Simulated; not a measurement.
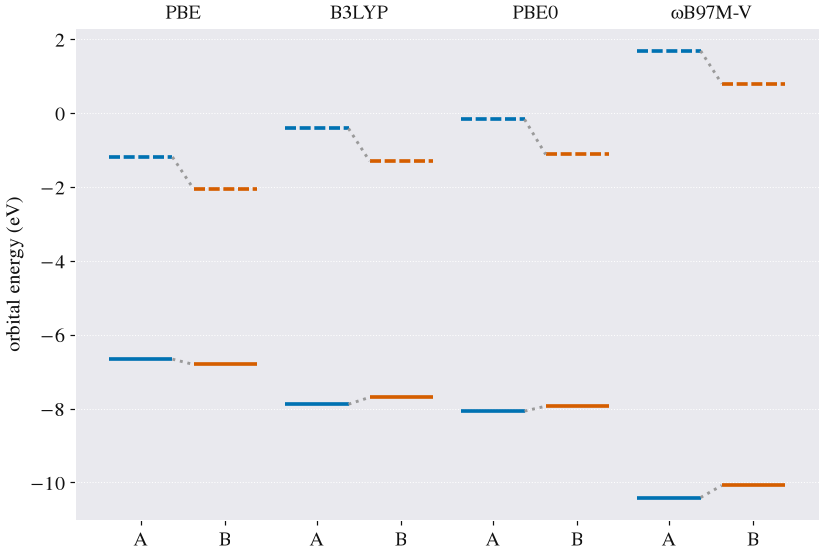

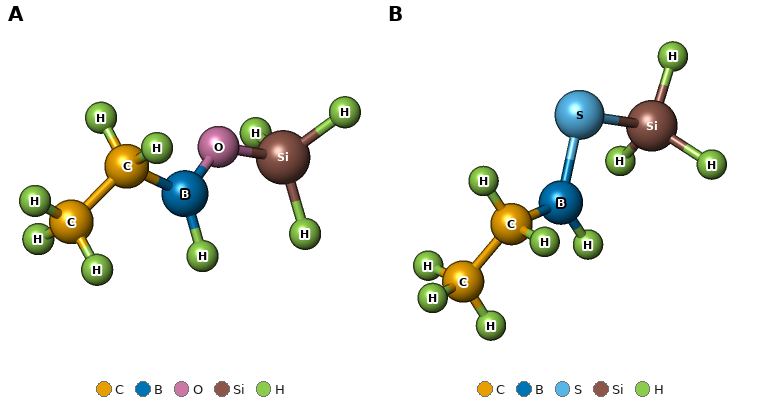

One change: A, C₂H₉BOSi (SMILES CCBO[SiH3]), becomes B, C₂H₉BSSi (SMILES CCBS[SiH3]). SiH₃O (bound through O) on B is replaced by SiH₃S (bound through S). HOMO (solid) and LUMO (dashed) computed in def2-TZVPP at PBE0-D4/def2-TZVP geometries, both minima by their frequencies, gas phase. Empty levels above zero depend strongly on the basis.

What does the change do to HOMO and LUMO?

Answer. PBE: the HOMO falls by 0.14 eV, the LUMO falls by 0.87 eV, and the separation goes from 5.47 to 4.75 eV. B3LYP: the HOMO rises by 0.19 eV, the LUMO falls by 0.88 eV, and the separation goes from 7.46 to 6.39 eV. PBE0: the HOMO rises by 0.13 eV, the LUMO falls by 0.95 eV, and the separation goes from 7.90 to 6.81 eV. ωB97M-V: the HOMO rises by 0.33 eV, the LUMO falls by 0.89 eV, and the separation goes from 12.09 to 10.88 eV.

Do the functionals agree on the effect?

Answer. Not on every direction; the HOMO shift lies between −0.14 and 0.33 eV and the LUMO shift between −0.95 and −0.87 eV, while the separations themselves differ by up to 6.6 eV between functionals.

Caveats: one conformer of each flexible molecule.
